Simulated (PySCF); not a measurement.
```xyz
19
charge 0, multiplicity 1
W    -0.0997    0.0478   -1.0045
C     0.0106    0.1445    1.2035
C     0.6127   -0.9412    2.0380
N    -0.4398    1.1551    1.9132
H     0.0519   -1.8744    1.8760
H     1.6371   -1.1434    1.6907
H     0.6361   -0.7230    3.1209
H    -0.8718    1.9527    1.4586
H    -0.3771    1.1833    2.9302
C    -0.1822   -0.0580   -3.0481
O    -0.2280   -0.1133   -4.1941
C     1.9595    0.1498   -1.0466
O     3.1050    0.1970   -1.0385
C    -2.1543   -0.0520   -0.8688
O    -3.2957   -0.1001   -0.7698
C    -0.2175    2.0927   -1.1301
O    -0.2940    3.2374   -1.2028
C     0.0121   -2.0081   -0.9348
O     0.0724   -3.1535   -0.9085
```

Work out the structure from the coordinates.

The molecule is C₇H₅NO₅W. SMILES: `C[C-](=[NH2+])->[W](<-[C-]#[O+])(<-[C-]#[O+])(<-[C-]#[O+])(<-[C-]#[O+])<-[C-]#[O+]`. The point group is C1. Coordination: 1 W octahedral; 1 C trigonal planar; 1 C tetrahedral; 1 N trigonal planar; 5 C linear.

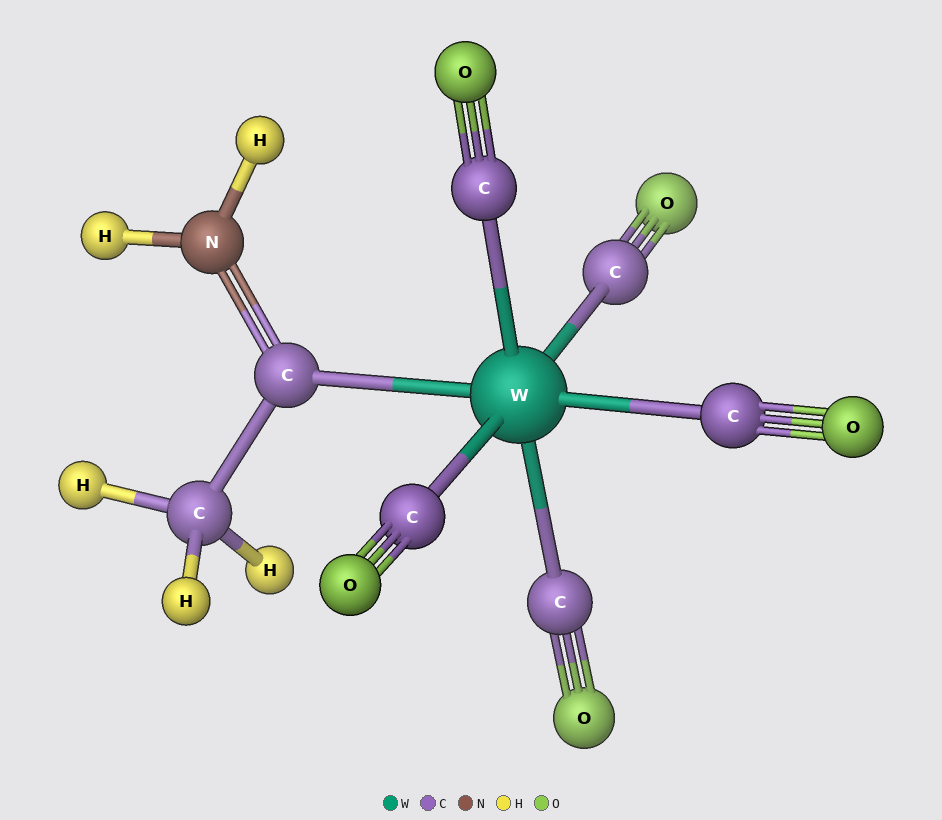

The picture comes from a calculation with PySCF.

Run time: the TDDFT CAM-B3LYP/def2-SVPD run behind this (19 atoms in its input) took 1.8 min on 2 threads of Intel Xeon 6975P-C, with a peak memory of 3 GiB. The host was shared with other jobs, which can slow a run.
